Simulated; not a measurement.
# GaH4N: the cost of one run

Method: RKS CAM-B3LYP-D4/def2-SVP.

**1. The system as given**

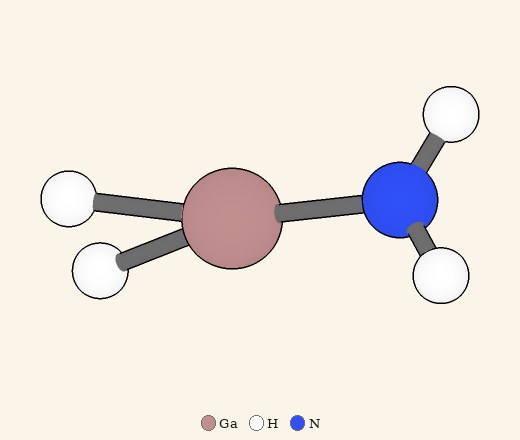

Start, viewed from a chosen angle; gallium pink, hydrogen white, nitrogen blue.

As a file:

```xyz
6

Ga    0.0000    0.0000    0.0000
H     1.2166    0.0000    1.2856
H     1.7216    0.0000    0.4109
N    -1.6714    0.0000   -0.9650
H    -2.3403   -0.8164   -0.8664
H    -1.9204    0.8164   -1.5936
```

**2. A restrained relaxation towards end A**

Springs on the bonds that form and break draw the guess towards this end; the thresholds are loose.

Input file input.yaml:

```yaml
crystal:
  periodic: [false, false, false]
  atoms:
    - { symbol: Ga, position_ang: [0.0, 0.0, 0.0] }
    - { symbol: H, position_ang: [1.2166, 0.0, 1.2856] }
    - { symbol: H, position_ang: [1.7216, 0.0, 0.4109] }
    - { symbol: "N", position_ang: [-1.6714, 0.0, -0.965] }
    - { symbol: H, position_ang: [-2.3403, -0.8164, -0.8664] }
    - { symbol: H, position_ang: [-1.9204, 0.8164, -1.5936] }
basis:
  gaussian: { orbitals: def2-SVP }
hamiltonian:
  xc: cam_b3lyp
  dispersion: d4
relax:
  f_tol: 0.15
  max_steps: 25
  restrain:
    - { distance: [1, 2], at: 1.86, k: 30.0 }
    - { distance: [0, 1], at: 1.57, k: 30.0 }
    - { distance: [0, 2], at: 1.57, k: 30.0 }
```

Started as:

```bash
> dft run input.yaml --threads 2 --pin off --max-ram 3072MiB --backend cpu --events-out ev --progress --plain --runs-dir out
```

**Question.** How long does this run take on 2 threads of Arm Neoverse V1, shared host, and how much memory does it need?

About 15 s, with a peak of 0.14 GiB.
